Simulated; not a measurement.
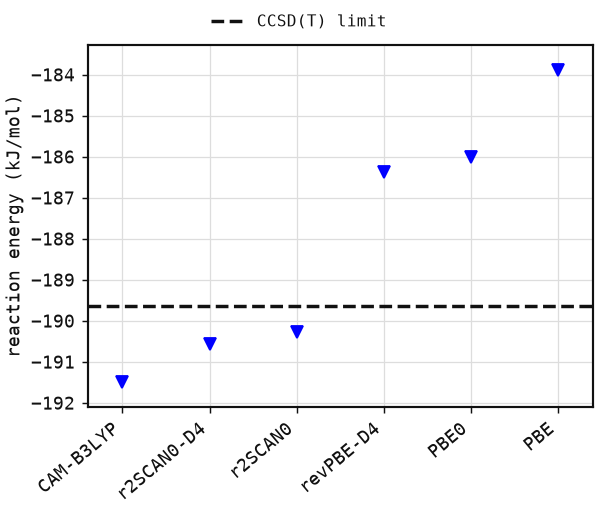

Electronic reaction energy of CH₃F₃Ti ([CH3][Ti]([F])([F])[F]) + CH₄OTe (OC[TeH]) → TiHOF₃ ([OH][Ti]([F])([F])[F]) + C₂H₆Te (CC[TeH]) (SMILES in brackets) at several levels (functionals in def2-TZVPP unless a basis is named), isolated molecules at PBE0-D4 triple-zeta geometries, minima by their frequencies, no zero-point or thermal terms. The line is frozen-core CCSD(T) at the basis limit (MP2 extrapolated from triple and quadruple zeta, plus CCSD(T) less MP2 in a smaller set). No dispersion term is added to CAM-B3LYP, r2SCAN0, PBE0 and PBE. Core potentials past Kr. The limit lies 6.1 kJ/mol from CCSD(T)/def2-TZVPP, so the line itself is uncertain by a part of that.

**Which level comes closest to the line (CCSD(T) limit), and which misses most?**

Closest r2SCAN0 (−190.3 kJ/mol), against −189.6 kJ/mol; farthest PBE (−183.9 kJ/mol).

**What range do the values span, the line included?**

From −191.5 kJ/mol (CAM-B3LYP) to −183.9 kJ/mol (PBE).

Known limits of this run: no scalar relativity up to krypton; outer-core shells are correlated without core-valence functions, which makes the correlated values less sure; spin-orbit coupling is left out, and with Te it can shift these values.
